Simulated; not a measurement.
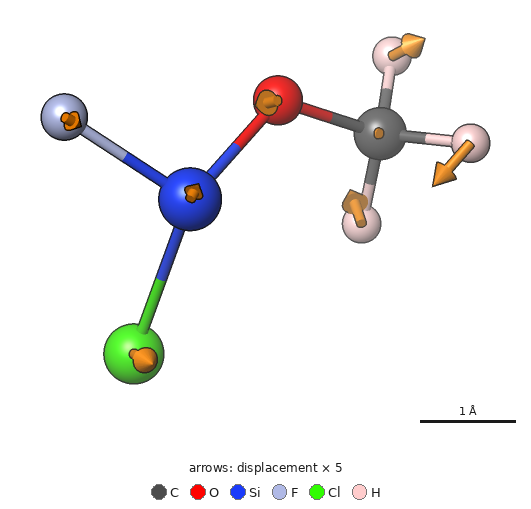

A relaxation of CH₃ClFOSi (multiplicity 2). The starting structure is drawn; orange arrows show the displacements, magnified 5 times. The two geometries are superimposed by the best rigid fit.

Style: ball-and-stick. Shown at a tilt.

The start comes from PBE-D4/def2-SVP.

The calculation used an electronic-structure code, UKS PBE0-D4/def2-TZVP.

The input:
```yaml
crystal:
  periodic: [false, false, false]
  atoms:
    - {symbol: C, position_ang: [-0.444443, -0.551727, 0.984017]}
    - {symbol: O, position_ang: [0.352177, -0.644368, -0.188332]}
    - {symbol: Si, position_ang: [1.064609, 0.615933, -1.009739]}
    - {symbol: F, position_ang: [1.446756, -0.003113, -2.472035]}
    - {symbol: Cl, position_ang: [-0.329696, 2.158150, -1.273121]}
    - {symbol: H, position_ang: [0.186660, -0.517108, 1.898835]}
    - {symbol: H, position_ang: [-1.080376, -1.458408, 1.036529]}
    - {symbol: H, position_ang: [-1.103588, 0.343540, 0.967947]}
basis:
  gaussian: {orbitals: def2-TZVP}
magnetization: {spin_polarized: true, initial_magnetization: 1}
hamiltonian: {xc: pbe0, dispersion: d4}
relax: {f_tol: 0.005, max_steps: 150}
```

Question: Describe the change and its energy.

Answer: The atom that moves furthest after the best rigid fit is H6 (0.13 Å). Largest moves by element: H 0.13 Å, Cl 0.12 Å, O 0.09 Å, F 0.05 Å, Si 0.05 Å, C 0.02 Å. Near-neighbour distances that change, for instance: Si3–F4 1.633 → 1.588 Å, O2–Si3 1.665 → 1.621 Å, Si3–Cl5 2.096 → 2.059 Å, C1–H6 1.112 → 1.093 Å. The energy falls by 9.34 kJ/mol in 11 accepted moves (12 points after the start). Largest force component: 1.3 eV/Å at the start, 0.0016 eV/Å at the end. The line search rejected the trial step at point 11 of the run, counted from 0. The run took roughly 110 core-seconds on a shared host.
